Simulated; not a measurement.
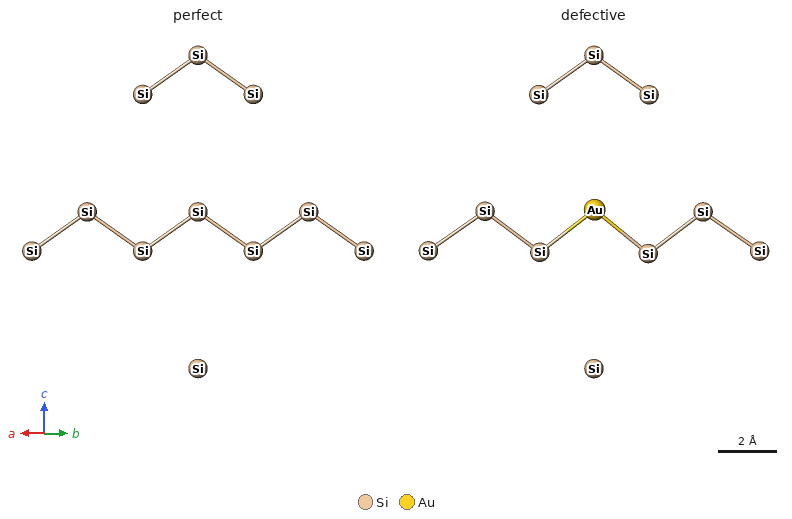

Left: perfect Si. Right: the same region with one point defect, after relaxing the atoms in a supercell of 64 sites. A ball-and-stick model of the atoms within 6.0 Å of one point, in a slice 3.4 Å thick across the line of sight, seen along [110].

Level of theory: DFT, PBEsol, PAW, plane waves. Set-up: plane-wave cutoff 420 eV; k-point mesh 1 × 1 × 1; mesh shifted by (0.25, 0.25, 0.25); collinear spin. Fermi-Dirac smearing of 0.01 eV. The axes drawn are those of the host's conventional cell.

### What kind of defect was made?

A silicon atom is replaced by gold.

The charge state of the cell is 0.

### What does the relaxation do around it?

In the host the Si atom has 4 Si at 2.35 Å; the Au atom ends with 4 Si at 2.36 to 2.41 Å. Of the host's atoms, a silicon atom moves furthest from its site, by 0.11 Å. The Au atom itself moves 0.11 Å from where it was put. The cell's net moment is 1.00 μB.

Time and hardware: the PBEsol relaxation behind this (64 atoms in its input) took 8.2 s of wall time on one NVIDIA GB300 GPU, with 8 threads of Arm Neoverse V2. The machine was shared, and the program was a development build.
